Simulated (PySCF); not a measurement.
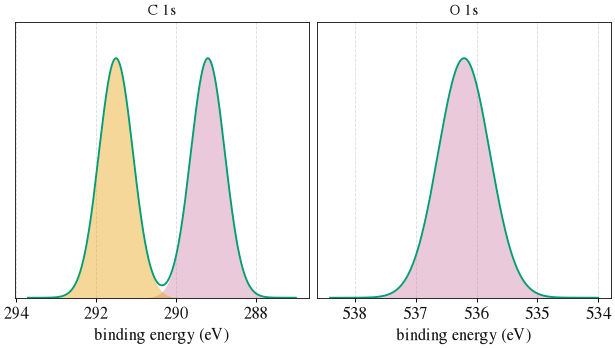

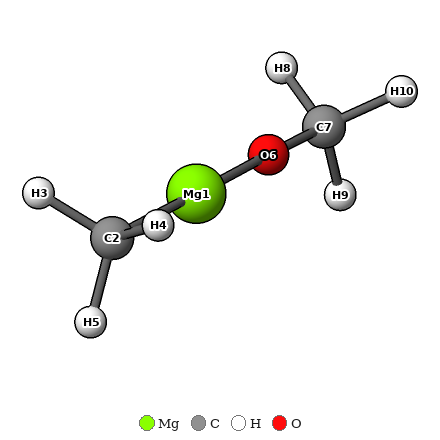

Simulated XPS of C₂H₆MgO (MgMe(OMe)), SMILES C[O][Mg][CH3], singlet. Vertical core-electron binding energies by ΔSCF (SCAN, pcX-2 on the ionised atom (unc-x2c-TZVPall on a metal), pcseg-1 elsewhere, spin-free X2C; PySCF 2.14.0, at a PBE0-D3(BJ)/def2-SVP geometry (no frequency check)), gas phase, against the vacuum level. One atom of each kind was ionised; within a panel, areas follow the number of like atoms, each panel is scaled alone, Gaussians of 1.0 eV full width. Only the regions named are shown.

> Assign the components.

```csv
level,atoms,binding energy (eV)
C 1s,C7,291.5
C 1s,C2,289.2
O 1s,O6,536.2
```

> How large is the chemical shift across the C 1s region?

2.3 eV, from C2 at 289.2 eV to C7 at 291.5 eV.

Note: one conformer of a flexible molecule.

Cost: the PySCF run behind this (10 atoms in its input) needed 25 s (wall time) on one thread (processor not recorded).
